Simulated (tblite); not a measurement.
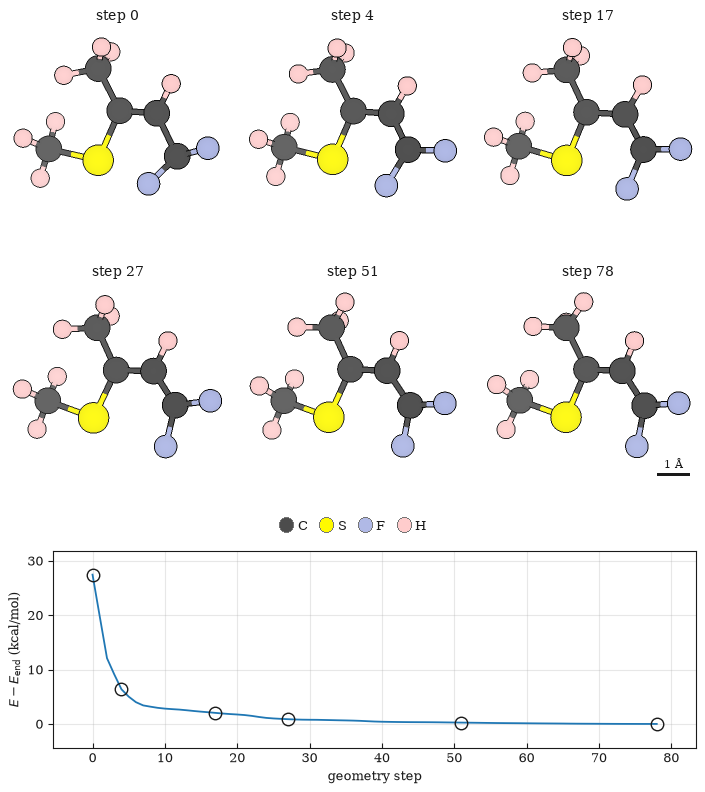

Frames of a relaxation of C5H7F2S (multiplicity 2), marked on the history of the run. Style: ball-and-stick. Shown at a tilt.

The calculation used GFN2-xTB geometry optimisation, gas phase in tblite. 

Describe the path.

An F atom moves most after the best rigid fit: 0.83 Å. By element the largest moves are F 0.83 Å, H 0.68 Å, C 0.42 Å, S 0.07 Å. Among the contacts that change: C–C 1.509 → 1.355 Å, C–F 1.391 → 1.338 Å, C–C 1.350 → 1.394 Å, C–S 1.786 → 1.745 Å. Bond angles that change, for instance: C–C–F 104.3° → 122.9°, C–C–F 110.6° → 127.1°, C–C–C 120.1° → 128.0°. Among other motions, groups turn about C–C by about 35°. After 78 geometry steps the energy has fallen by 27.5 kcal/mol. From step 0 to 4: a C atom moves most (0.36 Å), energy −21.1 kcal/mol. From step 4 to 17: an F atom moves most (0.24 Å), energy −4.34 kcal/mol. From step 17 to 27: an F atom moves most (0.31 Å), energy −1.16 kcal/mol. From step 27 to 51: H atoms move most (0.26 Å), energy −0.63 kcal/mol. From step 51 to 78: H atoms move most (0.25 Å), energy −0.25 kcal/mol.

```json
{"step": "0", "E − E(0), kcal/mol": "0.00"}
{"step": "1", "E − E(0), kcal/mol": "-7.70"}
{"step": "2", "E − E(0), kcal/mol": "-15.36"}
{"step": "3", "E − E(0), kcal/mol": "-18.33"}
{"step": "4", "E − E(0), kcal/mol": "-21.08"}
{"step": "5", "E − E(0), kcal/mol": "-22.43"}
{"step": "6", "E − E(0), kcal/mol": "-23.45"}
{"step": "7", "E − E(0), kcal/mol": "-24.05"}
{"step": "8", "E − E(0), kcal/mol": "-24.28"}
{"step": "9", "E − E(0), kcal/mol": "-24.49"}
{"step": "10", "E − E(0), kcal/mol": "-24.64"}
{"step": "14", "E − E(0), kcal/mol": "-25.07"}
{"step": "17", "E − E(0), kcal/mol": "-25.42"}
{"step": "21", "E − E(0), kcal/mol": "-25.82"}
{"step": "24", "E − E(0), kcal/mol": "-26.34"}
{"step": "28", "E − E(0), kcal/mol": "-26.64"}
{"step": "31", "E − E(0), kcal/mol": "-26.70"}
{"step": "35", "E − E(0), kcal/mol": "-26.81"}
{"step": "39", "E − E(0), kcal/mol": "-27.01"}
{"step": "42", "E − E(0), kcal/mol": "-27.10"}
{"step": "46", "E − E(0), kcal/mol": "-27.14"}
{"step": "49", "E − E(0), kcal/mol": "-27.18"}
{"step": "53", "E − E(0), kcal/mol": "-27.24"}
{"step": "57", "E − E(0), kcal/mol": "-27.30"}
{"step": "60", "E − E(0), kcal/mol": "-27.33"}
{"step": "64", "E − E(0), kcal/mol": "-27.38"}
{"step": "67", "E − E(0), kcal/mol": "-27.41"}
{"step": "71", "E − E(0), kcal/mol": "-27.43"}
{"step": "74", "E − E(0), kcal/mol": "-27.45"}
{"step": "78", "E − E(0), kcal/mol": "-27.46"}
```

Run time: the GFN2-xTB geometry optimisation behind this (15 atoms in its input) took 0.5 s (wall time) on one thread of Arm Neoverse V1, with a peak memory of 0.18 GiB. The host was shared, so the time is rough.
